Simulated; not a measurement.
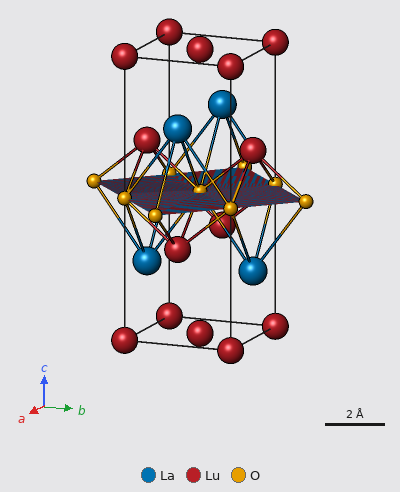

The structure (polyhedral view of the cell of the calculation, seen slightly off an axis; polyhedra are completed across the faces of the cell).

LaLu2O: single-point calculation

The run: single-point calculation of LaLu2O (P4/nmm, 8 atoms in the cell). Method and program: DFT PBE, scalar-relativistic, plane waves, PAW, no spin polarisation.

The structure was made by a generator, so it may or may not be a known phase. Figures and captions count atoms from 1; the log counts them from 0 in places.

**Input**
```yaml
crystal:
  lattice:
    - [3.90235708, 0.0, 0.0]
    - [0.0, 3.90235708, 0.0]
    - [0.0, 0.0, 9.8989316]
  atoms:
    - { symbol: La, position: [0.5, 0.0, 0.23718999] }
    - { symbol: La, position: [0.0, 0.5, 0.76281001] }
    - { symbol: Lu, position: [0.0, 0.0, 0.0] }
    - { symbol: Lu, position: [0.5, 0.5, 0.0] }
    - { symbol: Lu, position: [0.5, 0.0, 0.66202998] }
    - { symbol: Lu, position: [0.0, 0.5, 0.33797002] }
    - { symbol: O, position: [0.0, 0.0, 0.5] }
    - { symbol: O, position: [0.5, 0.5, 0.5] }
basis:
  ecutwfc: 420
kpoints:
  mp_grid: { grid: [4, 4, 2] }
hamiltonian:
  xc: pbe
scf:
  occupations: { method: gaussian, width: 0.1 }
  lower_state_search: "off"
output:
  forces: true
  stress: true
  eigenvalues: true
```

Run on 1 thread of Intel Xeon (Sapphire Rapids), 32 GiB of memory available, shared host.

Launch command:
```bash
dft run input.yaml --threads 1 --pin off --max-ram 2560MiB --backend cpu --events-out ev --progress --plain --runs-dir out
```

**Output**
```
Engine: dft, x86_64-unknown-linux-gnu
Pseudopotentials: kind: paw
Pseudopotential: La, paw, valence charge 11, recommended cutoff 420 eV (normal), La.paw
Pseudopotential: Lu, paw, valence charge 25, recommended cutoff 420 eV (normal), Lu.paw
Pseudopotential: O, paw, valence charge 6, recommended cutoff 420 eV (normal), O.paw
Functional definition: PBE
  parameter kappa = 0.804
  parameter beta = 0.06672455060314922
  exchange = pbe_x(kappa = kappa, mu = beta*pi^2/3)
  correlation = pbe_c(beta = beta)
Crystal: 8 atoms, lattice volume = 150.745 Å³
Basis set: ecut = 420 eV, 2985 PW (Γ), exchange–correlation on 54×54×144 points (8 copies of the dense FFT grid, shifted against one another)
Bands: 81, of which v1, the nominal top of the filled ones, is band 67 counted from 1 (66 counted from 0)
Symmetry: 16 space group operations
Space group: P4/nmm (ITA 129), of the structure as read, at distance tolerance 5.3e-5 Å
k-points: 12 of 32
Non-local potential: La, projectors of the file, l = 0: 3, l = 1: 2, l = 2: 2, l = 3: 3
Non-local potential: Lu, projectors of the file, l = 0: 3, l = 1: 2, l = 2: 2, l = 3: 3
Non-local potential: O, projectors of the file, l = 0: 2, l = 1: 2, l = 2: 1
PAW form: soft (Blöchl's): semilocal exchange-correlation on the pseudo side does not see the compensation charge
PAW one-centre angular grid: La, 590 points (default); XC on 64 Gauss nodes
PAW one-centre angular grid: Lu, 590 points (default); XC on 64 Gauss nodes
PAW one-centre angular grid: O, 110 points (default); XC on 64 Gauss nodes
Initial density: superposition of atomic densities (neutral atoms: chi_scale 0, normalization atom), corrected by the library's trained network
Initial wavefunctions: pseudopotential atomic-orbital guess
Functional: x = pbe(κ = 0.804, μ = 0.2195149727645171), c = pbe(β = 0.06672455060314922)
SCF iter   1: F=—  HF=-72559.847485 eV  |F-HF|=—  |Δ(HF+E_count)|=         —  Δρ=8.08e-3  dr2=3.40e-1  ethr=1.77e-3  ⟨swp⟩=7.5  Hψ=4658  notcnv=0
preconditioner: auto → Kerker (q_TF=auto, 2.675 Å⁻¹)  [metal: Δε(μ)=0.033 eV  Ē_g=12.324 eV  σ=0.100 eV  W_gap=0.18  n_scr=56 (ndim 8)  ℏωp=33.9 eV  f_vac=0.002  D(μ)=8.66/eV (n_scr^D=78)]
SCF iter   2: F=—  HF=-72559.817747 eV  |F-HF|=—  |Δ(HF+E_count)|=   2.97e-2  Δρ=4.73e-3  dr2=1.21e-1  ethr=2.54e-4  ⟨swp⟩=2.8  Hψ=2049  notcnv=0  defer=83
SCF iter   3: F=—  HF=-72559.821458 eV  |F-HF|=—  |Δ(HF+E_count)|=   3.71e-3  Δρ=3.83e-3  dr2=4.88e-2  ethr=9.02e-5  ⟨swp⟩=3.3  Hψ=1754  notcnv=0  defer=83
SCF iter   4: F=—  HF=-72559.797607 eV  |F-HF|=—  |Δ(HF+E_count)|=   2.39e-2  Δρ=1.43e-3  dr2=1.50e-2  ethr=3.64e-5  ⟨swp⟩=2.8  Hψ=2094  notcnv=0  defer=83
SCF iter   5: F=—  HF=-72559.796793 eV  |F-HF|=—  |Δ(HF+E_count)|=   8.14e-4  Δρ=9.12e-4  dr2=3.83e-3  ethr=1.12e-5  ⟨swp⟩=2.1  Hψ=1378  notcnv=0  defer=83
SCF iter   6: F=—  HF=-72559.797304 eV  |F-HF|=—  |Δ(HF+E_count)|=   5.10e-4  Δρ=9.77e-4  dr2=4.35e-3  ethr=2.86e-6  ⟨swp⟩=3.0  Hψ=1885  notcnv=0  defer=83
SCF iter   7: F=—  HF=-72559.795951 eV  |F-HF|=—  |Δ(HF+E_count)|=   1.35e-3  Δρ=3.44e-4  dr2=3.83e-4  ethr=2.86e-6  ⟨swp⟩=2.6  Hψ=1912  notcnv=0  defer=83
SCF iter   8: F=—  HF=-72559.795930 eV  |F-HF|=—  |Δ(HF+E_count)|=   2.05e-5  Δρ=2.28e-4  dr2=1.51e-4  ethr=2.86e-7  ⟨swp⟩=2.5  Hψ=1932  notcnv=0  defer=83
SCF iter   9: F=—  HF=-72559.795924 eV  |F-HF|=—  |Δ(HF+E_count)|=   6.77e-6  Δρ=1.35e-4  dr2=7.69e-5  ethr=1.13e-7  ⟨swp⟩=2.1  Hψ=1680  notcnv=0  defer=83
SCF iter  10: F=—  HF=-72559.795903 eV  |F-HF|=—  |Δ(HF+E_count)|=   2.03e-5  Δρ=6.54e-5  dr2=6.77e-6  ethr=5.74e-8  ⟨swp⟩=2.6  Hψ=1702  notcnv=0  defer=83
SCF iter  11: F=—  HF=-72559.795903 eV  |F-HF|=—  |Δ(HF+E_count)|=   1.24e-7  Δρ=1.65e-5  dr2=1.20e-6  ethr=5.05e-9  ⟨swp⟩=2.5  Hψ=1828  notcnv=0  defer=83
SCF iter  12: F=—  HF=-72559.795903 eV  |F-HF|=—  |Δ(HF+E_count)|=   1.13e-7  Δρ=9.81e-6  dr2=3.53e-7  ethr=8.94e-10  ⟨swp⟩=2.2  Hψ=1679  notcnv=0  defer=83
SCF iter  13: F=—  HF=-72559.795903 eV  |F-HF|=—  |Δ(HF+E_count)|=   4.94e-8  Δρ=7.97e-6  dr2=9.36e-8  ethr=7.46e-11  ⟨swp⟩=14.1  Hψ=7606  notcnv=0
SCF iter  14: F=-72559.795903 eV  HF=-72559.795903 eV  |F-HF|=5.91e-9  |Δ(HF+E_count)|=   1.10e-7  Δρ=3.00e-6  dr2=1.15e-8  ethr=6.98e-11  ⟨swp⟩=6.2  Hψ=4994  notcnv=0
SCF 1 converged in 14 iterations: F = -72559.795903 eV  dr2 = 1.15e-8
  greatest PAW one-centre occupation: 0.998 electrons in one spin orbital (limit 2), on the Lu atom at site 3 (counted from 0), in its partial waves of l = 0
```

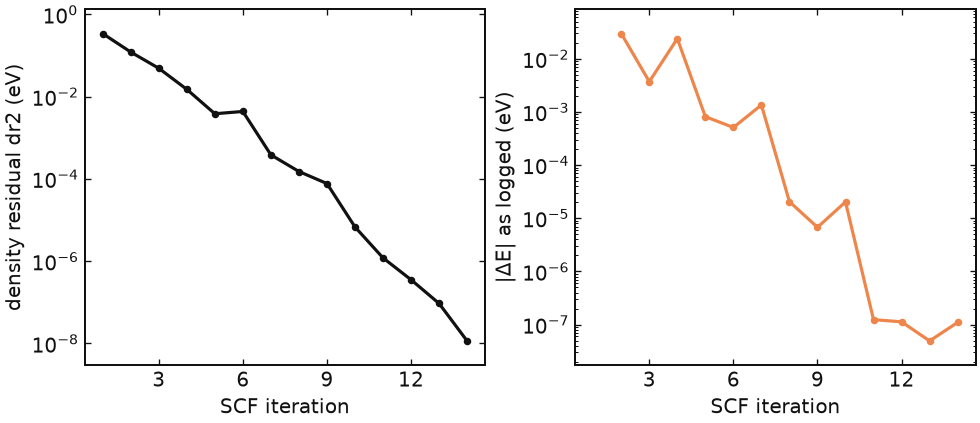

Convergence of the self-consistent field: density residual dr2 and size of the energy change against the SCF iteration. The residual falls almost steadily, with no more than small rises.

```
SCF converged after 14 iterations
Free energy (F): -72559.795903 eV
Harris-Foulkes:  -72559.795903 eV  (|F-HF|=5.91e-9)
Internal energy: -72559.746014 eV  (E = F + TS)
E sigma→0 (E₀):  -72559.770959 eV
Entropy (-TS):   -0.049889 eV (-6.236 meV/atom)
Fermi energy:    17.136257 eV
--- Per-component energies (eV) ---
  E_band       = 487.436597
  E_kinetic    = 2454.757775
  E_local      = -28335.950781  (includes V_loc(G=0)·N_el)
  E_nonlocal   = 2590.991517
  E_hartree    = 12055.890521
  E_xc         = -1317.159069
  E_vxc        = -1541.460425  (∫ρ·V_xc dr)
  E_paw        = -40646.310092  (= ΣΔE_a)
  E_vpaw       = 1207.308631  (= ΣTr[D̂ρ^β])
  E_aug_tail   = 0.004749  (compensation charges beyond the density's cutoff)
  E_ewald      = -19361.970634
  E_smearing   = -0.049889  (= −TS)
  E_closure    = 0.000000  (closes the sum)
  Σ components = -72559.795903   (vs F -72559.795903, Δ=0.00e0)
--- Forces (eV/Å), atoms counted from 1 ---
  atom   1  La     0.00000000     0.00000000     1.35336847
  atom   2  La     0.00000000     0.00000000    -1.35336847
  atom   3  Lu    -0.00000000     0.00000000     0.00000000
  atom   4  Lu    -0.00000000     0.00000000     0.00000000
  atom   5  Lu     0.00000000     0.00000000    -5.17578383
  atom   6  Lu     0.00000000     0.00000000     5.17578383
  atom   7  O      0.00000000     0.00000000    -0.00000000
  atom   8  O      0.00000000     0.00000000     0.00000000
  max |Σ_I F_I| component: 8.47e-16 eV/Å
--- Stress (GPa, compression-positive) ---
       28.311068       0.000000       0.000000
        0.000000      28.311068       0.000000
        0.000000       0.000000     -12.344951
  P = ⅓ Tr σ = 14.7591 GPa (147.591 kbar)
--- Band table (eV; the first three rows and the last of 12) ---
  k-point 0: bands = ["-39.2123", "-39.2112", "-38.5333", "-38.2133", "-15.2400", "-15.2074", "-10.0823", "-10.0823", "-10.0614", "-10.0614", "-10.0194", "-10.0194", "-9.7583", "-9.6834", "-9.4139", "-8.9288", "-8.4111", "-8.4111", "-0.6358", "0.5126", "0.8271", "0.8764", "1.1257", "1.1257", "1.1626", "1.1626", "11.9220", "11.9220", "11.9228", "11.9357", "11.9357", "11.9471", "11.9727", "11.9776", "11.9812", "12.0055", "12.0055", "12.0439", "12.0439", "12.0451", "12.4238", "12.5417", "12.5463", "12.5921", "12.5921", "12.5933", "12.6473", "12.6557", "12.6557", "12.6723", "12.7308", "12.7308", "12.7597", "12.7769", "12.7769", "12.8016", "12.8574", "13.2733", "13.2733", "13.7898", "14.5053", "14.6712", "15.8055", "15.8055", "16.2935", "16.4965", "16.6758", "16.6758", "16.7055", "17.3201", "17.3667", "17.8581", "18.4893", "19.0179", "19.0179", "19.0414", "19.0414", "19.0607", "19.5102", "19.5102", "19.5111"]
  k-point 1: bands = ["-39.2123", "-39.2112", "-38.5333", "-38.2133", "-15.2395", "-15.2079", "-10.0729", "-10.0729", "-10.0728", "-10.0728", "-10.0174", "-10.0174", "-9.7605", "-9.6812", "-9.4138", "-8.9288", "-8.4111", "-8.4111", "-0.6186", "0.5126", "0.6352", "1.0554", "1.1273", "1.1273", "1.1609", "1.1609", "11.7509", "11.9239", "11.9239", "11.9341", "11.9341", "11.9451", "11.9726", "11.9777", "11.9876", "12.0052", "12.0052", "12.0443", "12.0443", "12.0456", "12.1316", "12.5417", "12.5843", "12.5932", "12.5933", "12.5933", "12.6557", "12.6557", "12.6649", "12.7324", "12.7324", "12.7570", "12.7637", "12.7769", "12.7769", "12.8016", "13.2598", "13.2598", "13.3424", "13.7672", "14.9053", "15.0721", "15.3787", "15.8094", "15.8094", "16.0522", "16.3001", "16.7617", "16.7617", "17.2306", "17.4508", "18.6129", "18.7096", "18.8365", "18.8365", "19.0264", "19.1978", "19.1978", "19.3405", "19.3978", "19.3978"]
  k-point 2: bands = ["-39.2110", "-39.2102", "-38.4864", "-38.2601", "-15.2331", "-15.2099", "-10.0723", "-10.0687", "-10.0580", "-10.0485", "-9.8540", "-9.8136", "-9.7464", "-9.6978", "-9.3451", "-9.0078", "-8.7153", "-8.6744", "-0.4922", "0.3445", "0.7584", "0.8026", "0.9619", "0.9644", "1.0772", "1.1033", "11.8813", "11.8945", "11.9214", "11.9340", "11.9578", "11.9840", "11.9882", "11.9926", "11.9948", "12.0260", "12.0310", "12.0350", "12.0398", "12.0530", "12.5666", "12.5790", "12.6054", "12.6155", "12.6165", "12.6390", "12.6542", "12.6589", "12.6960", "12.7184", "12.7329", "12.7351", "12.7351", "12.7487", "12.8322", "13.0830", "13.3043", "13.5038", "13.6500", "14.7561", "15.0771", "15.2637", "15.3971", "15.5692", "16.1568", "16.3875", "17.0437", "17.1534", "17.1564", "17.2736", "17.4842", "18.3421", "18.4649", "18.6713", "18.7659", "19.0373", "19.1176", "19.2447", "19.4983", "19.5286", "19.6690"]
  k-point 11: bands = ["-39.2072", "-39.2072", "-38.3704", "-38.3704", "-15.1221", "-15.1221", "-10.3203", "-10.3203", "-10.2111", "-10.2111", "-10.1686", "-10.1686", "-9.7098", "-9.7098", "-9.1924", "-9.1924", "-8.2203", "-8.2203", "0.0972", "0.0972", "0.6571", "0.6571", "0.7816", "0.7816", "0.8572", "0.8572", "11.8975", "11.8975", "11.8979", "11.8979", "11.9280", "11.9280", "12.0102", "12.0102", "12.0131", "12.0131", "12.0252", "12.0252", "12.0478", "12.0478", "12.4612", "12.4612", "12.4945", "12.4945", "12.5937", "12.5937", "12.6197", "12.6197", "12.6980", "12.6980", "12.7661", "12.7661", "12.7780", "12.7780", "12.8408", "12.8408", "13.5027", "13.5027", "14.8819", "14.8819", "15.6270", "15.6270", "16.1201", "16.1201", "17.2985", "17.2985", "18.1848", "18.1848", "18.3649", "18.3649", "18.5794", "18.5794", "18.8971", "18.8971", "19.2648", "19.2648", "19.4504", "19.4504", "19.6020", "19.6020", "19.7671"]
```

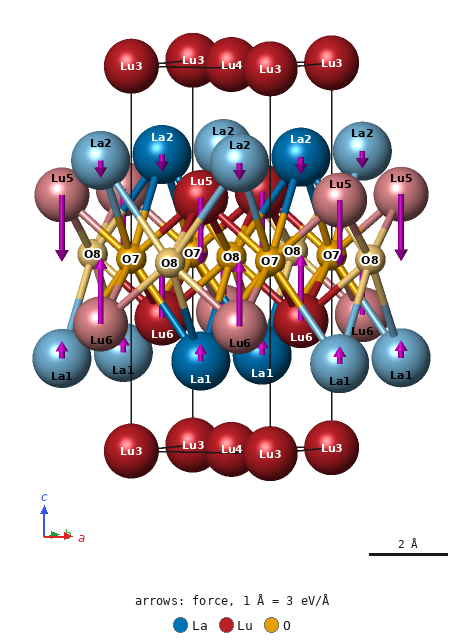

Forces on the atoms as pink arrows (ball-and-stick view of the cell of the calculation, seen at an oblique angle; neighbours outside the cell are drawn fainter; atoms are numbered from 1 in the order of the input). The largest act on Lu5, Lu6 (5.18 eV/Å). The geometry is not a stationary point of this energy.

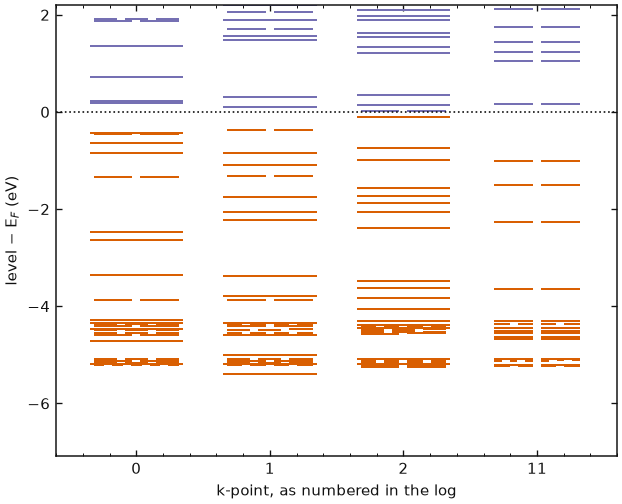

Kohn–Sham levels near the Fermi level (dotted) at the few k-points that the log prints; levels within 0.02 eV of each other stand side by side. The system is metallic on the full mesh.

**Key numbers**

- outcome: converged
- space group (tolerance 0.01 Å): P4/nmm (129)
- electrons treated: 134
- free energy: −72559.7959 eV
- Fermi energy: 17.136 eV
- gap on the k-point mesh: none (metallic)
- pressure: 14.76 GPa
- largest force (length of the vector): 5.176 eV/Å
- wall time: 12 s
- peak memory: 0.55 GiB
